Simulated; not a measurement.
# Work function of Pd(110) under Y

PBE in the unnamed code; the work function is that of the covered face.

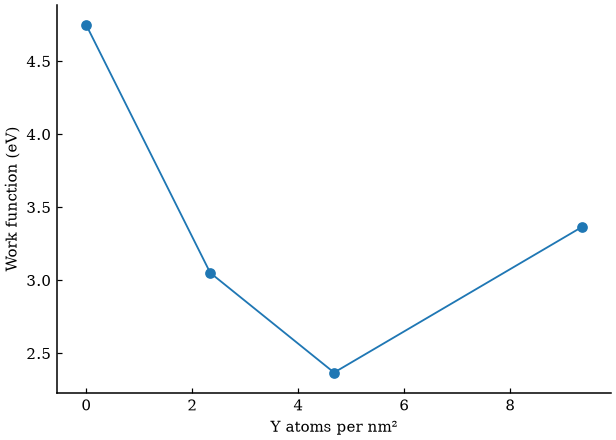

The clean face has 4.74 eV. With Y the work function falls to 2.37 eV at 4.7 per nm², and then rises again to 3.36 eV. Y was placed in hollows in every run. Whether layers this dense form on the real surface, or with other sites, isn't tested.

| Y per nm² | work function (eV) |
| --- | --- |
| 0.00 | 4.74 |
| 2.34 | 3.05 |
| 4.67 | 2.37 |
| 9.35 | 3.36 |

Unless a measurement is named, the values are calculated.

Wall times in the study that this comes from, which may hold more runs than are used here (unnamed code, PBE, cutoff 420 eV), all on 4 threads of Intel Xeon Platinum 8259CL at 2.50GHz (Skylake/Cascade Lake), shared host:

| run | formula | atoms | k-mesh | wall time |
| --- | --- | --- | --- | --- |
| relaxation of atoms | Pd | 5 | 8×11×1 | 39 s |
| relaxation of atoms and DOS | YPd20 | 21 | 4×6×1 | 16 min |
| relaxation of atoms and DOS | YPd10 | 22 | 4×6×1 | 18 min |
| relaxation of atoms | YPd5 | 6 | 8×11×1 | 2.1 min |
